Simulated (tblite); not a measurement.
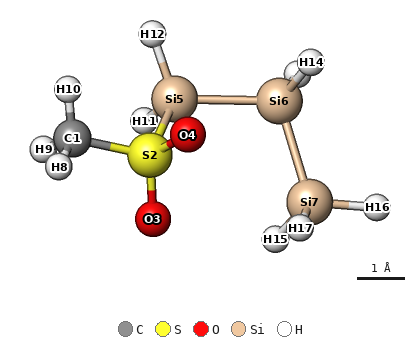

*The input geometry (ball-and-stick view, seen at a tilt; atoms are numbered from 1 in the order of the input).*

Run report: CH$_{10}$O$_{2}$SSi$_{3}$, geometry relaxation (part 1 of 2)

CH$_{10}$O$_{2}$SSi$_{3}$, SMILES CS(=O)(=O)[SiH2][SiH2][SiH3], computed with GFN2-xTB geometry optimisation, gas phase (tblite 0.8.0).

It belongs to a series of runs on one base structure; here: H replaced by SiH3.

## The input
```
{"job": {"kind": "relax", "xc": "GFN2-xTB", "basis": "xTB"}, "charge": 0, "multiplicity": 1}
C     -2.843400    -0.463800     0.819400
S     -1.086000    -0.436600     0.728600
O     -0.628000    -1.795400     0.455400
O     -0.592100     0.282300     1.891900
Si    -0.562100     0.733600    -0.956900
Si     1.656000     1.224000    -0.824700
Si     2.759800    -0.721300    -0.337400
H     -3.136500    -1.056500     1.689800
H     -3.245100    -0.915700    -0.089400
H     -3.222800     0.559100     0.946200
H     -0.871500     0.013500    -2.240500
H     -1.375200     1.989600    -1.010500
H      2.127600     1.776700    -2.118100
H      1.939000     2.280900     0.192000
H      2.402200    -1.755300    -1.333900
H      4.225600    -0.503200    -0.401500
H      2.445500    -1.200000     1.038000
```

The first line tells a small driver script what to run in tblite; the rest is the geometry in Å.

Machine: 1 CPU thread, shared host.

Run as:
```bash
OMP_NUM_THREADS=1 python <driver script> task.json out
```

## The program's output
```
step      E/eV     max force
  0    -646.59562    2.422
  1    -646.73139    1.459
  2    -646.83141    0.608
  3    -646.86680    0.557
  4    -646.91170    0.372
  5    -646.92914    0.357
  6    -646.95107    0.351
  7    -646.97247    0.350
  8    -646.99239    0.383
  9    -647.00761    0.358
 10    -647.01839    0.283
 11    -647.02500    0.248
 12    -647.02963    0.220
 13    -647.03322    0.120
 14    -647.03610    0.158
 15    -647.03836    0.167
 16    -647.04042    0.157
 17    -647.04282    0.133
 18    -647.04577    0.169
 19    -647.04913    0.161
 20    -647.05221    0.139
 21    -647.05473    0.100
 22    -647.05706    0.117
 23    -647.05999    0.168
 24    -647.06437    0.207
 25    -647.07044    0.260
 26    -647.07765    0.252
 27    -647.08435    0.185
 28    -647.08876    0.135
 29    -647.09147    0.116
 30    -647.09389    0.132
 31    -647.09662    0.154
 32    -647.10051    0.184
 33    -647.10596    0.202
 34    -647.11191    0.182
 35    -647.11669    0.141
 36    -647.11958    0.114
 37    -647.12136    0.101
 38    -647.12311    0.116
 39    -647.12525    0.136
 40    -647.12777    0.118
 41    -647.13079    0.154
 42    -647.13434    0.183
 43    -647.13817    0.151
 44    -647.14187    0.155
 45    -647.14549    0.125
 46    -647.14842    0.161
 47    -647.15147    0.179
 48    -647.15630    0.221
 49    -647.16395    0.327
 50    -647.17238    0.322
 51    -647.17840    0.186
 52    -647.18229    0.175
 53    -647.18482    0.108
 54    -647.18703    0.142
 55    -647.19208    0.179
 56    -647.19587    0.189
 57    -647.19878    0.171
 58    -647.20062    0.122
 59    -647.20250    0.108
 60    -647.20415    0.109
 61    -647.20578    0.108
 62    -647.20702    0.090
 63    -647.20792    0.078
 64    -647.20873    0.073
 65    -647.20973    0.085
 66    -647.21095    0.104
 67    -647.21232    0.092
 68    -647.21354    0.085
 69    -647.21443    0.086
 70    -647.21516    0.072
 71    -647.21591    0.080
 72    -647.21658    0.060
 73    -647.21698    0.037
 74    -647.21718    0.033
 75    -647.21736    0.032
 76    -647.21766    0.042
 77    -647.21809    0.050
 78    -647.21853    0.044
 79    -647.21880    0.031
 80    -647.21895    0.029
 81    -647.21913    0.037
 82    -647.21946    0.056
 83    -647.21998    0.069
 84    -647.22060    0.085
 85    -647.22116    0.082
 86    -647.22173    0.067
 87    -647.22248    0.074
 88    -647.22341    0.092
 89    -647.22424    0.079
 90    -647.22473    0.049
 91    -647.22503    0.051
 92    -647.22540    0.065
 93    -647.22603    0.074
 94    -647.22685    0.067
 95    -647.22746    0.051
 96    -647.22778    0.043
 97    -647.22801    0.053
 98    -647.22832    0.060
 99    -647.22903    0.075
100    -647.23014    0.081
101    -647.23109    0.056
102    -647.23157    0.042
103    -647.23183    0.045
104    -647.23206    0.043
105    -647.23243    0.047
106    -647.23302    0.046
107    -647.23371    0.047
108    -647.23405    0.031
109    -647.23428    0.042
110    -647.23443    0.026
111    -647.23453    0.023
112    -647.23457    0.018
113    -647.23463    0.019
114    -647.23467    0.024
115    -647.23476    0.027
116    -647.23486    0.025
117    -647.23494    0.018
118    -647.23498    0.011
119    -647.23500    0.007
```

## Trajectory as extended XYZ (Å, eV, eV/Å), 13 of the 120 frames kept, from step=0 to step=119
```
17
Properties=species:S:1:pos:R:3:forces:R:3 step=0 energy=-646.59562
C    -2.8434   -0.4638    0.8194   -1.6010  -0.0340   0.4080
S    -1.0860   -0.4366    0.7286    0.5030  -0.3160  -0.0580
O    -0.6280   -1.7954    0.4554    0.0490   0.3520   0.3920
O    -0.5921    0.2823    1.8919    0.1340  -0.3330   0.0180
Si   -0.5621    0.7336   -0.9569    0.2110   1.3520  -1.9980
Si    1.6560    1.2240   -0.8247    0.4080   0.4180   0.2650
Si    2.7598   -0.7213   -0.3374    0.4180  -0.6650   0.4790
H    -3.1365   -1.0565    1.6898    0.0190   0.0760  -0.1950
H    -3.2451   -0.9157   -0.0894    0.1500   0.0870   0.1890
H    -3.2228    0.5591    0.9462    0.2500  -0.3590  -0.0880
H    -0.8715    0.0135   -2.2405   -0.1820   0.0460   0.7570
H    -1.3752    1.9896   -1.0105   -0.1320  -0.6330   0.2650
H     2.1276    1.7767   -2.1181   -0.1580   0.0800   0.1840
H     1.9390    2.2809    0.1920   -0.0940  -0.1530  -0.3270
H     2.4022   -1.7553   -1.3339    0.1260   0.1250   0.2150
H     4.2256   -0.5032   -0.4015   -0.2410  -0.1550   0.0110
H     2.4455   -1.2000    1.0380    0.1410   0.1150  -0.5180
17
Properties=species:S:1:pos:R:3:forces:R:3 step=10 energy=-647.01839
C    -2.8994   -0.4725    0.8307    0.0080  -0.0130   0.0190
S    -1.0759   -0.3771    0.6442   -0.0280   0.0380  -0.1070
O    -0.5730   -1.7268    0.4138    0.0230   0.0910  -0.0260
O    -0.5385    0.3012    1.8172   -0.0090   0.0070  -0.0070
Si   -0.5077    0.8635   -1.0739    0.1020   0.0690  -0.0240
Si    1.7740    1.2281   -0.7999   -0.2600  -0.1060  -0.0330
Si    2.8269   -0.8058   -0.2873   -0.0680   0.1450  -0.0770
H    -3.1626   -1.0674    1.6904    0.0900  -0.1050   0.1530
H    -3.2952   -0.9223   -0.0678    0.0280  -0.0320  -0.1130
H    -3.2568    0.5388    0.9535   -0.0010   0.1180   0.0040
H    -1.0074   -0.0220   -2.1359   -0.0280   0.0610   0.0350
H    -1.5569    1.8921   -0.9563    0.0000  -0.0820  -0.0090
H     2.1461    1.8561   -2.0936    0.0460  -0.0210   0.1030
H     1.9339    2.3350    0.1640    0.0080  -0.0530  -0.0380
H     2.4401   -1.7854   -1.3118    0.0640   0.0240   0.0970
H     4.2789   -0.5782   -0.3923   -0.0470  -0.1170   0.0620
H     2.4664   -1.2451    1.0534    0.0720  -0.0250  -0.0390
17
Properties=species:S:1:pos:R:3:forces:R:3 step=20 energy=-647.05221
C    -2.8832   -0.4784    0.8390    0.0050  -0.0150   0.0100
S    -1.0748   -0.3321    0.6117    0.0070   0.0620  -0.0570
O    -0.5408   -1.6630    0.3466    0.0550   0.0380   0.0240
O    -0.5428    0.3440    1.7892    0.0520  -0.0190  -0.0400
Si   -0.5547    0.9024   -1.1154    0.1070   0.0400   0.0400
Si    1.7274    1.2083   -0.7986   -0.0700  -0.0500  -0.0320
Si    2.8177   -0.8008   -0.2807   -0.0600   0.0420   0.0090
H    -3.0778   -1.0877    1.7101    0.0020  -0.0320   0.0250
H    -3.2803   -0.9346   -0.0577   -0.0150  -0.0350  -0.0020
H    -3.2614    0.5263    0.9752   -0.0120  -0.0010   0.0270
H    -1.0623   -0.0011   -2.1569   -0.0120   0.0690  -0.0010
H    -1.6366    1.8924   -0.9622    0.0450  -0.0080  -0.0660
H     2.1902    1.8493   -2.0536   -0.0130  -0.0300   0.0040
H     1.9178    2.3020    0.1721   -0.0500  -0.0350   0.0340
H     2.4715   -1.8056   -1.2802   -0.0480  -0.0730  -0.0670
H     4.2745   -0.6457   -0.3478    0.0740   0.0720  -0.0260
H     2.5087   -1.2638    1.0576   -0.0700  -0.0250   0.1170
17
Properties=species:S:1:pos:R:3:forces:R:3 step=30 energy=-647.09389
C    -2.8247   -0.5215    0.8779    0.0260  -0.0250   0.0100
S    -1.0446   -0.2299    0.5420   -0.0300   0.0350  -0.0500
O    -0.4156   -1.5123    0.2275   -0.0060   0.0160   0.0070
O    -0.4903    0.4526    1.7068   -0.0190   0.0070  -0.0630
Si   -0.5932    1.0032   -1.2025   -0.0140  -0.0010  -0.0600
Si    1.6807    1.1205   -0.7886   -0.0280   0.1000  -0.0030
Si    2.7658   -0.8677   -0.2294   -0.0860   0.0570   0.0110
H    -2.9040   -1.1552    1.7507   -0.0130  -0.0170   0.0040
H    -3.2521   -0.9969    0.0038    0.0420  -0.0150   0.0270
H    -3.2727    0.4485    1.0592    0.0430  -0.0440   0.0140
H    -1.1457    0.1375   -2.2518    0.0020  -0.0510   0.0200
H    -1.6916    1.9834   -1.0810    0.0900   0.0270   0.0490
H     2.2336    1.7750   -2.0010    0.0000   0.0390   0.0250
H     1.7897    2.1624    0.2494    0.0330   0.0460  -0.0180
H     2.4633   -1.8758   -1.2379   -0.0400  -0.1250  -0.0140
H     4.2144   -0.6253   -0.3065    0.0530   0.0160  -0.0110
H     2.4798   -1.2863    1.1299   -0.0530  -0.0650   0.0520
17
Properties=species:S:1:pos:R:3:forces:R:3 step=40 energy=-647.12777
C    -2.7648   -0.5860    0.9147    0.0860  -0.0140   0.0110
S    -1.0358   -0.1605    0.4597    0.0600  -0.0250   0.0090
O    -0.3234   -1.4012    0.1381   -0.0230  -0.0470   0.0110
O    -0.4592    0.5807    1.5774   -0.0510   0.0140   0.0330
Si   -0.6031    1.0537   -1.2963   -0.0100   0.0370  -0.0780
Si    1.6505    1.1153   -0.7767    0.0740   0.0870   0.0130
Si    2.6589   -0.9127   -0.1914   -0.0900   0.0630   0.0120
H    -2.7544   -1.2334    1.7823    0.0360   0.0130  -0.0250
H    -3.2012   -1.0855    0.0579   -0.0160   0.0620   0.0610
H    -3.2469    0.3585    1.1409   -0.0230  -0.1040  -0.0510
H    -1.2135    0.1793   -2.3108    0.0000   0.0630   0.0480
H    -1.6232    2.1051   -1.1231    0.0140  -0.0580  -0.0160
H     2.2723    1.7965   -1.9472   -0.0130  -0.0150   0.0440
H     1.7356    2.1492    0.2808    0.0010  -0.0420  -0.0900
H     2.4074   -1.9880   -1.1454   -0.0670  -0.0040  -0.0530
H     4.1002   -0.6121   -0.2808    0.0540  -0.0470   0.0180
H     2.3935   -1.3468    1.1685   -0.0310   0.0160   0.0530
17
Properties=species:S:1:pos:R:3:forces:R:3 step=50 energy=-647.17238
C    -2.6084   -0.7082    0.9426   -0.0560  -0.0040   0.0240
S    -0.9885   -0.0884    0.3466    0.0210  -0.0590   0.1310
O    -0.1766   -1.2956    0.0908    0.0380   0.0930  -0.0690
O    -0.4755    0.7402    1.4334    0.0790   0.0610  -0.0120
Si   -0.5566    1.1388   -1.4216   -0.1690   0.0000  -0.1020
Si    1.6695    1.1478   -0.7964    0.2110   0.1980   0.1420
Si    2.4234   -0.9666   -0.1033   -0.1450   0.0690  -0.0320
H    -2.3827   -1.3449    1.7900   -0.0720  -0.0290  -0.0950
H    -3.0916   -1.2436    0.1376    0.0240  -0.1030   0.0110
H    -3.1922    0.1485    1.2509    0.0210   0.0460   0.0030
H    -1.3182    0.3267   -2.3952    0.1340   0.0170   0.0440
H    -1.5356    2.2152   -1.2050   -0.0410  -0.0120   0.0600
H     2.3847    1.8538   -1.9074   -0.0930  -0.1200   0.0700
H     1.6789    2.2056    0.2562    0.0050  -0.1430  -0.1830
H     2.1114   -2.0146   -1.0689   -0.0270   0.0000  -0.0200
H     3.8889   -0.7767   -0.1808    0.0910  -0.0540   0.0020
H     2.1623   -1.3259    1.2790   -0.0190   0.0390   0.0250
17
Properties=species:S:1:pos:R:3:forces:R:3 step=60 energy=-647.20415
C    -2.5815   -0.7413    0.9386   -0.0160  -0.0040   0.0630
S    -0.9678   -0.0713    0.3565   -0.0320  -0.0870   0.0500
O    -0.1347   -1.2611    0.0793    0.0200   0.0400  -0.0130
O    -0.4557    0.7616    1.4413   -0.0150  -0.0350  -0.0120
Si   -0.5440    1.1709   -1.4055    0.0170  -0.0060   0.0240
Si    1.6964    1.1763   -0.7879    0.0340   0.1020  -0.0160
Si    2.3627   -0.9569   -0.0926   -0.0480  -0.0480  -0.0070
H    -2.3796   -1.3916    1.7823    0.0220   0.0670  -0.0480
H    -3.0444   -1.2939    0.1309    0.0440   0.0510  -0.0210
H    -3.1714    0.1159    1.2395   -0.0200  -0.0580  -0.0180
H    -1.2335    0.3280   -2.3966    0.0190   0.0080   0.0070
H    -1.5734    2.1883   -1.1560   -0.0670   0.0390  -0.0180
H     2.3848    1.8164   -1.9442   -0.0200  -0.0330   0.0250
H     1.7087    2.2689    0.2093    0.0400  -0.0200  -0.0430
H     1.9925   -1.9564   -1.0900    0.0240  -0.0290   0.0230
H     3.8480   -0.8974   -0.1597   -0.0200   0.0180  -0.0170
H     2.0858   -1.2443    1.3034    0.0150  -0.0040   0.0190
```

Run time: the GFN2-xTB geometry optimisation behind this (17 atoms in its input) took 1.2 s of wall time on one thread of Arm Neoverse V1, with a peak memory of 0.18 GiB. The machine was shared with other jobs, which can slow a run.
